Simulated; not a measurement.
**CH3F2OSi (SMILES [CH2][Si](O)(F)F) (doublet): density, localisation and related maps**

| atom | x (Å) | y (Å) | z (Å) |
| --- | --- | --- | --- |
| C | -1.9449 | -2.1241 | -0.2626 |
| F | 0.8679 | -1.9662 | -0.7016 |
| F | -0.5064 | 0.0425 | -1.4336 |
| O | -0.7482 | -2.2336 | -2.8162 |
| Si | -0.5724 | -1.5717 | -1.3269 |
| H | -2.7309 | -2.7878 | -0.6359 |
| H | -2.0373 | -1.8165 | 0.7838 |
| H | -0.0940 | -2.0306 | -3.4953 |

Geometry: B3LYP-D3(BJ)/def2-SVP.

The calculation used isolated molecule in a Gaussian basis; Kohn-Sham density functional theory, functional PBE0.

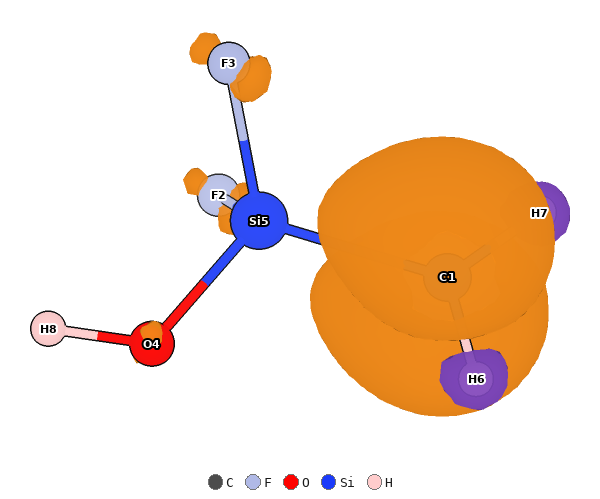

Figure 1. Isosurfaces of the spin density (α minus β) at +0.03 (orange) and −0.03 e/Å³ (purple), seen at an oblique angle.

**Where is the unpaired spin?**

The unpaired spin (1 electron) lies mostly on C1 (about 0.8) and Si5 (about 0.1), in electrons by Hirshfeld's partition.

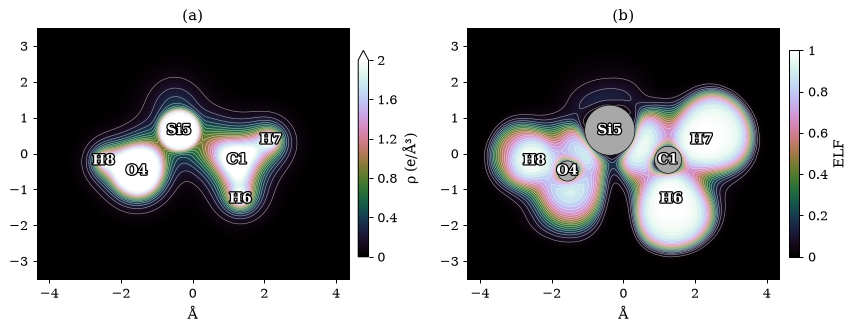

Figure 2. (a) electron density; (b) electron localisation function on the plane of atoms Si5, O4 and H8. Grey discs cover the atomic cores in the ELF map.

**Read the bonding off the picture.**

The plane passes through C, O, Si and H nuclei.
Si–O (1.64 Å): ρ at the midpoint is about 1.2 e/Å³; the ELF peaks at about 0.90 between the atoms; a shared but strongly polarised pair.
C–Si (1.82 Å): ρ is about 1.1 e/Å³ halfway; the ELF peaks at about 0.95 between the atoms, as expected for a covalent bond.
O–H (0.96 Å): ρ at the midpoint is about 3.7 e/Å³; the ELF climbs to about 1 towards the hydrogen, as it does in any bond to H (an ordinary covalent bond to hydrogen).
C–H (1.09 Å): ρ at the midpoint is about 2 e/Å³; the ELF climbs to about 1 towards the hydrogen; a covalent bond by its length.
The ELF also peaks beside O4, away from the bonds: non-bonding electrons, paired or unpaired.

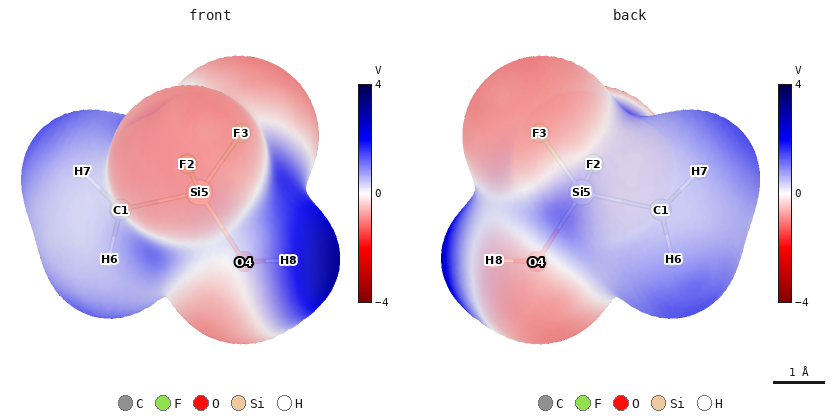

Figure 3. The molecular electrostatic potential painted on the density surface at 0.002 e/bohr³, seen from the front and from behind; red is negative and blue positive.

**Where is the surface potential most negative and most positive?**

The most negative region (about −0.9 V, or −21 kcal/mol for a unit charge) lies over F2, F3 and O4, the most positive (about +3.0 V, or +69 kcal/mol for a unit charge) over H8.

**What dipole moment does the calculation give?**

Its dipole moment is 1.29 D.

The run behind this (8 atoms in its input) took 11 s of wall time on 2 threads of Arm Neoverse V2. Command: `dft run input.yaml --threads 2 --pin off --max-ram 4350MiB --events-out events.jsonl --progress --plain --runs-dir runs`. The host was shared, so the time is rough. The program was a development build.
